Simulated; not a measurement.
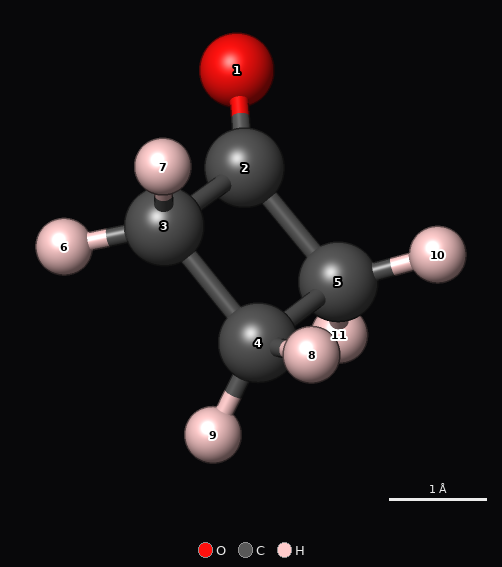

**Figure 1.** The starting structure (ball-and-stick view, seen at a tilt; atoms are numbered from 1 in the order of the input). Bond lengths as drawn: C–C 1.53 to 1.55 Å, C–H 1.09 Å and C–O 1.19 Å.

# C₄H₆O: geometry relaxation

- system: C₄H₆O (Cyclobutanone), SMILES O=C1CCC1
- method: MP2/6-31G*, RHF

The geometry comes from this level: PBE0-D4/def2-TZVP. Figures and captions count atoms from 1; the log counts them from 0 in places.

### The input
```yaml
crystal:
  periodic: [false, false, false]
  atoms:
    - {symbol: O, position_ang: [-1.126370, 1.741670, -1.093030]}
    - {symbol: C, position_ang: [-0.553260, 0.855870, -0.537160]}
    - {symbol: C, position_ang: [0.070030, 0.708410, 0.847190]}
    - {symbol: C, position_ang: [0.474970, -0.735180, 0.461440]}
    - {symbol: C, position_ang: [-0.163630, -0.563250, -0.938330]}
    - {symbol: H, position_ang: [-0.651360, 0.806310, 1.661710]}
    - {symbol: H, position_ang: [0.889750, 1.406740, 1.031170]}
    - {symbol: H, position_ang: [1.550220, -0.907740, 0.443640]}
    - {symbol: H, position_ang: [0.009740, -1.507550, 1.072400]}
    - {symbol: H, position_ang: [0.520610, -0.601920, -1.789070]}
    - {symbol: H, position_ang: [-1.020700, -1.203350, -1.159980]}
basis:
  gaussian:
    orbitals: "6-31G*"
correlation:
  method: mp2
relax:
  f_tol: 0.002
output:
  orbitals: {seedname: orbitals}
```

Run on 1 thread of Arm Neoverse V2, 24 GiB of memory available, shared host.

Run as:
```bash
dft run job.yaml --threads 1 --pin off --max-ram 3480MiB --events-out events.jsonl --progress --plain --runs-dir runs
```

### What the program printed
```
The last accepted step is kept in runs//last_step.txt (removed where the run ends without a failure and the disk answers)
Functional definition: HF
  name "HF"
  exchange = exact_x
  correlation = 0
these checks for a lower state are left out or cut short: cluster_reference
1004 factors; integrals over basis functions are off by at most 3.4e-4 eV
mean field evaluation 1: about -6249.5703 eV, gradient 3.8e1 eV
mean field evaluation 2: about -6249.6541 eV, gradient 3.8e1 eV
mean field evaluation 4: about -6253.0240 eV, gradient 4.8e0 eV
mean field evaluation 8: about -6253.1122 eV, gradient 5.1e-1 eV
mean field -6253.11444766 eV, -229.7977174381 hartree, gradient 7.8e-6 eV, S^2 0.000000; 0 other end points of the search recorded, 0 dependent functions left out
5 core orbitals not correlated: weight in the atoms' cores, before any rotation towards them, 1.000 or more for the frozen orbitals, at most 0.000 for the correlated occupied ones
reference -6253.11444766 eV, -229.7977174381 hartree; 14, 14 occupied and 68, 68 virtual orbitals, 1004 factors
second order -18.62905585 eV of doubles, -0.00000000 eV of singles
the calculation of the forces begins
relax step   1: F+E_penalty+E_count = -6271.74350351 eV  Δ(F+E_penalty+E_count) = +0.000e0 eV  max|allowed force component| = 1.497e0 eV/Å  Δτ_max = 0.0000 Å  (51 SCF iters, accepted)
these checks for a lower state are left out or cut short: starts, cluster_reference, orbital_swaps, neighbouring_geometries, increment
1004 factors; integrals over basis functions are off by at most 3.4e-4 eV
mean field evaluation 16: about -6252.9669 eV, gradient 1.8e0 eV
mean field -6253.07086969 eV, -229.7961159773 hartree, gradient 5.2e-6 eV, S^2 0.000000; 0 other end points of the search recorded, 0 dependent functions left out
5 core orbitals not correlated: weight in the atoms' cores, before any rotation towards them, 1.000 or more for the frozen orbitals, at most 0.000 for the correlated occupied ones
reference -6253.07086969 eV, -229.7961159773 hartree; 14, 14 occupied and 68, 68 virtual orbitals, 1004 factors
second order -18.69806145 eV of doubles, -0.00000000 eV of singles
the calculation of the forces begins
relax step   2: F+E_penalty+E_count = -6271.76893114 eV  Δ(F+E_penalty+E_count) = -2.543e-2 eV  max|allowed force component| = 2.081e-1 eV/Å  Δτ_max = 0.0208 Å  (44 SCF iters, accepted)
these checks for a lower state are left out or cut short: starts, cluster_reference, orbital_swaps, neighbouring_geometries, increment
1004 factors; integrals over basis functions are off by at most 3.5e-4 eV
mean field -6253.05933671 eV, -229.7956921482 hartree, gradient 9.1e-6 eV, S^2 0.000000; 0 other end points of the search recorded, 0 dependent functions left out
5 core orbitals not correlated: weight in the atoms' cores, before any rotation towards them, 1.000 or more for the frozen orbitals, at most 0.000 for the correlated occupied ones
reference -6253.05933671 eV, -229.7956921482 hartree; 14, 14 occupied and 68, 68 virtual orbitals, 1004 factors
second order -18.71033313 eV of doubles, -0.00000000 eV of singles
the calculation of the forces begins
mean field evaluation 32: about -6253.0593 eV, gradient 9.1e-6 eV
relax step   3: F+E_penalty+E_count = -6271.76966984 eV  Δ(F+E_penalty+E_count) = -7.387e-4 eV  max|allowed force component| = 2.251e-2 eV/Å  Δτ_max = 0.0046 Å  (37 SCF iters, accepted)
these checks for a lower state are left out or cut short: starts, cluster_reference, orbital_swaps, neighbouring_geometries, increment
1004 factors; integrals over basis functions are off by at most 3.5e-4 eV
mean field -6253.05875828 eV, -229.7956708914 hartree, gradient 1.3e-6 eV, S^2 0.000000; 0 other end points of the search recorded, 0 dependent functions left out
5 core orbitals not correlated: weight in the atoms' cores, before any rotation towards them, 1.000 or more for the frozen orbitals, at most 0.000 for the correlated occupied ones
reference -6253.05875828 eV, -229.7956708914 hartree; 14, 14 occupied and 68, 68 virtual orbitals, 1004 factors
second order -18.71092721 eV of doubles, -0.00000000 eV of singles
the calculation of the forces begins
relax step   4: F+E_penalty+E_count = -6271.76968549 eV  Δ(F+E_penalty+E_count) = -1.565e-5 eV  max|allowed force component| = 9.269e-3 eV/Å  Δτ_max = 0.0007 Å  (36 SCF iters, accepted)
these checks for a lower state are left out or cut short: starts, cluster_reference, orbital_swaps, neighbouring_geometries, increment
1004 factors; integrals over basis functions are off by at most 3.5e-4 eV
mean field -6253.05934090 eV, -229.7956923021 hartree, gradient 1.3e-6 eV, S^2 0.000000; 0 other end points of the search recorded, 0 dependent functions left out
5 core orbitals not correlated: weight in the atoms' cores, before any rotation towards them, 1.000 or more for the frozen orbitals, at most 0.000 for the correlated occupied ones
reference -6253.05934090 eV, -229.7956923021 hartree; 14, 14 occupied and 68, 68 virtual orbitals, 1004 factors
second order -18.71034329 eV of doubles, -0.00000000 eV of singles
the calculation of the forces begins
relax step   5: F+E_penalty+E_count = -6271.76968418 eV  Δ(F+E_penalty+E_count) = +1.306e-6 eV  max|allowed force component| = 7.577e-3 eV/Å  Δτ_max = 0.0007 Å  (35 SCF iters, rejected (line search))
these checks for a lower state are left out or cut short: starts, cluster_reference, orbital_swaps, neighbouring_geometries, increment
1004 factors; integrals over basis functions are off by at most 3.5e-4 eV
mean field -6253.05907218 eV, -229.7956824268 hartree, gradient 1.4e-6 eV, S^2 0.000000; 0 other end points of the search recorded, 0 dependent functions left out
5 core orbitals not correlated: weight in the atoms' cores, before any rotation towards them, 1.000 or more for the frozen orbitals, at most 0.000 for the correlated occupied ones
reference -6253.05907218 eV, -229.7956824268 hartree; 14, 14 occupied and 68, 68 virtual orbitals, 1004 factors
second order -18.71061571 eV of doubles, -0.00000000 eV of singles
the calculation of the forces begins
relax step   6: F+E_penalty+E_count = -6271.76968789 eV  Δ(F+E_penalty+E_count) = -2.402e-6 eV  max|allowed force component| = 1.315e-3 eV/Å  Δτ_max = 0.0003 Å  (34 SCF iters, accepted)
these checks for a lower state are left out or cut short: cluster_reference
1004 factors; integrals over basis functions are off by at most 3.5e-4 eV
mean field evaluation 64: about -6253.0546 eV, gradient 5.4e-1 eV
```

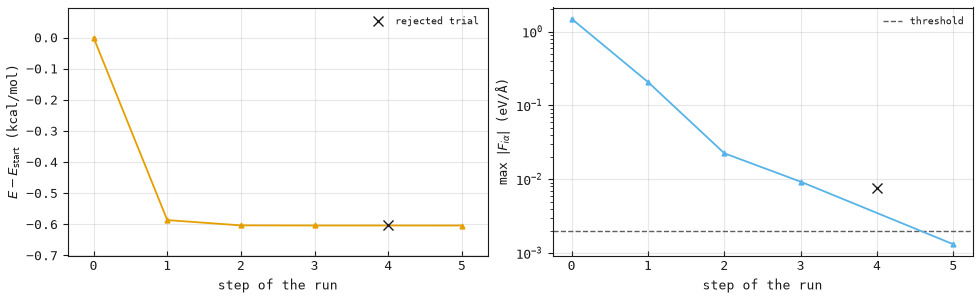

**Figure 2.** Progress of the relaxation, step by step (the first geometry is step 0 here and step 1 in the log).

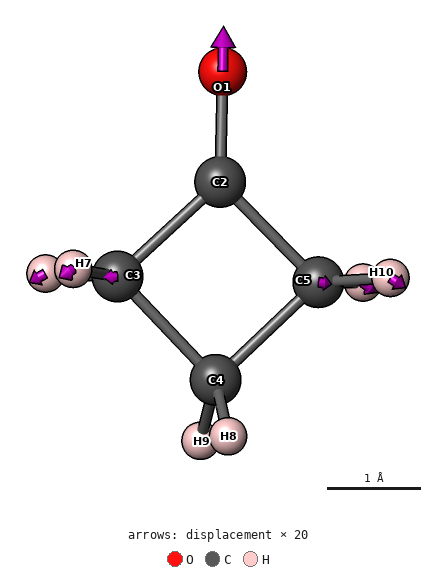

**Figure 3.** The starting structure with the displacements as pink arrows, magnified 20 times (ball-and-stick view, seen at a tilt). The two geometries are laid on each other by the best rigid fit. Over 5 geometry steps the energy falls by 0.60 kcal/mol. The largest force component goes from 1.5 to 0.0013 eV/Å. The line search rejected the trial step at point 4 (counted from 0) and went back. O1 moves most after the best rigid fit: 0.025 Å. Largest moves by element: O 0.025 Å, H 0.011 Å, C 0.008 Å. Among the contacts that change: O1–C2 1.193 → 1.214 Å, C2–C3 1.525 → 1.534 Å, C3–C4 1.548 → 1.553 Å. (Atoms are counted from 1 in the order of the input.)

```
mean field -6253.05907218 eV, -229.7956824268 hartree, gradient 1.4e-6 eV, S^2 0.000000; 1 other end points of the search recorded, 0 dependent functions left out
5 core orbitals not correlated: weight in the atoms' cores, before any rotation towards them, 1.000 or more for the frozen orbitals, at most 0.000 for the correlated occupied ones
reference -6253.05907218 eV, -229.7956824268 hartree; 14, 14 occupied and 68, 68 virtual orbitals, 1004 factors
second order -18.71061571 eV of doubles, -0.00000000 eV of singles
the calculation of the forces begins
Total energy: -6271.76968789 eV, -230.4832848718 hartree
Atom 0 at    -1.139019     1.760267    -1.104621 Å, force     0.000569    -0.000750     0.000482 eV/Å
Atom 1 at    -0.555129     0.858345    -0.538673 Å, force    -0.001315     0.001004    -0.000573 eV/Å
Atom 2 at     0.071426     0.712267     0.853833 Å, force     0.000404    -0.000253    -0.000080 eV/Å
Atom 3 at     0.475133    -0.735662     0.461765 Å, force    -0.000225     0.000145    -0.000075 eV/Å
Atom 4 at    -0.163919    -0.568352    -0.944228 Å, force     0.000379    -0.000088     0.000238 eV/Å
Atom 5 at    -0.649658     0.806757     1.672217 Å, force    -0.000179    -0.000022    -0.000035 eV/Å
Atom 6 at     0.895631     1.408557     1.039631 Å, force     0.000247     0.000037    -0.000011 eV/Å
Atom 7 at     1.552889    -0.909102     0.444229 Å, force     0.000031    -0.000028     0.000011 eV/Å
Atom 8 at     0.008863    -1.509898     1.074220 Å, force    -0.000013    -0.000089     0.000069 eV/Å
Atom 9 at     0.524683    -0.609896    -1.794379 Å, force     0.000252     0.000010    -0.000066 eV/Å
Atom 10 at    -1.020899    -1.213272    -1.164012 Å, force    -0.000152     0.000034     0.000039 eV/Å
Dipole moment:     0.271829    -0.419852     0.263450 e Å
Checks for a lower state left out: cluster_reference
```

### Trajectory as extended XYZ (Å, eV, eV/Å), 6 frames, from step=1 to step=6
```
11
Properties=species:S:1:pos:R:3:forces:R:3 step=1 energy=-6271.74350
O    -1.1264    1.7417   -1.0930   -0.9674   1.4966  -0.9393
C    -0.5533    0.8559   -0.5372    0.7886  -1.2249   0.7693
C     0.0700    0.7084    0.8472    0.0706   0.0992   0.2603
C     0.4750   -0.7352    0.4614    0.0093  -0.0170   0.0110
C    -0.1636   -0.5633   -0.9383    0.0118  -0.2188  -0.1857
H    -0.6514    0.8063    1.6617   -0.0453   0.0007   0.0839
H     0.8898    1.4067    1.0312    0.0752   0.0474   0.0358
H     1.5502   -0.9077    0.4436    0.0895  -0.0172   0.0005
H     0.0097   -1.5075    1.0724   -0.0353  -0.0663   0.0519
H     0.5206   -0.6019   -1.7891    0.0618  -0.0267  -0.0684
H    -1.0207   -1.2033   -1.1600   -0.0588  -0.0728  -0.0192
11
Properties=species:S:1:pos:R:3:forces:R:3 step=2 energy=-6271.76893
O    -1.1366    1.7570   -1.1026   -0.1357   0.2081  -0.1304
C    -0.5545    0.8573   -0.5380    0.0872  -0.1292   0.0807
C     0.0711    0.7116    0.8526    0.0104   0.0318   0.0596
C     0.4743   -0.7343    0.4609    0.0309  -0.0461   0.0288
C    -0.1639   -0.5674   -0.9432   -0.0043  -0.0465  -0.0499
H    -0.6490    0.8066    1.6712   -0.0156  -0.0022   0.0102
H     0.8946    1.4078    1.0394    0.0153   0.0099  -0.0032
H     1.5513   -0.9079    0.4436    0.0261  -0.0037  -0.0008
H     0.0090   -1.5084    1.0731   -0.0121  -0.0181   0.0145
H     0.5238   -0.6099   -1.7935    0.0144   0.0045  -0.0109
H    -1.0200   -1.2124   -1.1637   -0.0167  -0.0085   0.0015
11
Properties=species:S:1:pos:R:3:forces:R:3 step=3 energy=-6271.76967
O    -1.1387    1.7605   -1.1048    0.0013  -0.0006   0.0003
C    -0.5549    0.8585   -0.5388   -0.0052   0.0020  -0.0007
C     0.0713    0.7119    0.8534    0.0040   0.0167   0.0202
C     0.4752   -0.7356    0.4617    0.0026  -0.0061   0.0040
C    -0.1639   -0.5680   -0.9437   -0.0018  -0.0139  -0.0225
H    -0.6497    0.8066    1.6718   -0.0021  -0.0020  -0.0007
H     0.8951    1.4085    1.0398    0.0022  -0.0006  -0.0013
H     1.5530   -0.9092    0.4443    0.0009   0.0027  -0.0021
H     0.0095   -1.5101    1.0743   -0.0030   0.0007  -0.0001
H     0.5241   -0.6100   -1.7943    0.0025   0.0008   0.0006
H    -1.0209   -1.2129   -1.1637   -0.0016   0.0002   0.0023
11
Properties=species:S:1:pos:R:3:forces:R:3 step=4 energy=-6271.76969
O    -1.1388    1.7603   -1.1047    0.0018  -0.0044   0.0029
C    -0.5552    0.8582   -0.5386   -0.0024   0.0093  -0.0063
C     0.0714    0.7123    0.8539   -0.0015   0.0010   0.0017
C     0.4750   -0.7355    0.4617    0.0048  -0.0056   0.0034
C    -0.1639   -0.5684   -0.9443   -0.0020  -0.0011  -0.0012
H    -0.6496    0.8069    1.6723    0.0001  -0.0013  -0.0013
H     0.8956    1.4087    1.0399   -0.0004  -0.0014  -0.0020
H     1.5528   -0.9090    0.4442   -0.0004   0.0004  -0.0003
H     0.0090   -1.5099    1.0742   -0.0006   0.0008  -0.0005
H     0.5246   -0.6101   -1.7946    0.0002   0.0015   0.0020
H    -1.0209   -1.2133   -1.1642    0.0005   0.0008   0.0016
11
Properties=species:S:1:pos:R:3:forces:R:3 step=5 energy=-6271.76968 accepted=F
O    -1.1392    1.7601   -1.1045    0.0019  -0.0031   0.0021
C    -0.5552    0.8582   -0.5386   -0.0021   0.0034  -0.0023
C     0.0715    0.7123    0.8539   -0.0009  -0.0056  -0.0069
C     0.4751   -0.7358    0.4619   -0.0038   0.0068  -0.0044
C    -0.1639   -0.5684   -0.9442    0.0010   0.0047   0.0076
H    -0.6494    0.8069    1.6721   -0.0038   0.0003   0.0052
H     0.8956    1.4085    1.0393    0.0054   0.0040   0.0017
H     1.5528   -0.9092    0.4443    0.0041  -0.0012   0.0003
H     0.0087   -1.5098    1.0742   -0.0016  -0.0039   0.0030
H     0.5247   -0.6096   -1.7942    0.0045  -0.0009  -0.0051
H    -1.0207   -1.2131   -1.1641   -0.0047  -0.0044  -0.0013
11
Properties=species:S:1:pos:R:3:forces:R:3 step=6 energy=-6271.76969
O    -1.1390    1.7603   -1.1046    0.0006  -0.0008   0.0005
C    -0.5551    0.8583   -0.5387   -0.0013   0.0010  -0.0006
C     0.0714    0.7123    0.8538    0.0004  -0.0003  -0.0001
C     0.4751   -0.7357    0.4618   -0.0002   0.0001  -0.0001
C    -0.1639   -0.5684   -0.9442    0.0004  -0.0001   0.0002
H    -0.6497    0.8068    1.6722   -0.0002   0.0000   0.0000
H     0.8956    1.4086    1.0396    0.0002   0.0000   0.0000
H     1.5529   -0.9091    0.4442    0.0000   0.0000   0.0000
H     0.0089   -1.5099    1.0742    0.0000  -0.0001   0.0001
H     0.5247   -0.6099   -1.7944    0.0003   0.0000  -0.0001
H    -1.0209   -1.2133   -1.1640   -0.0002   0.0000   0.0000
```

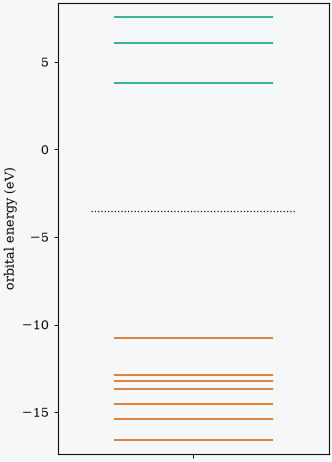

**Figure 4.** Orbital energies near the frontier (SCF reference); the dotted line parts filled from empty levels, and levels within 0.02 eV of each other stand side by side. Highest filled −10.79 eV, lowest empty 3.81 eV, 14.60 eV apart.

### Results in brief

```json
{"quantity": "outcome", "value": "converged"}
{"quantity": "total energy", "value": "−230.483285 hartree"}
{"quantity": "SCF energy", "value": "−229.795682 hartree"}
{"quantity": "MP2 energy", "value": "−230.483285 hartree"}
{"quantity": "correlation energy", "value": "−0.687602 hartree"}
{"quantity": "basis functions", "value": "87"}
{"quantity": "largest force", "value": "0.002 eV/Å"}
{"quantity": "SCF solution under orbital rotations", "value": "stable"}
{"quantity": "HOMO of the SCF reference", "value": "−10.79 eV"}
{"quantity": "LUMO of the SCF reference", "value": "3.81 eV"}
{"quantity": "wall time", "value": "20 s"}
{"quantity": "peak memory", "value": "0.19 GiB"}
```
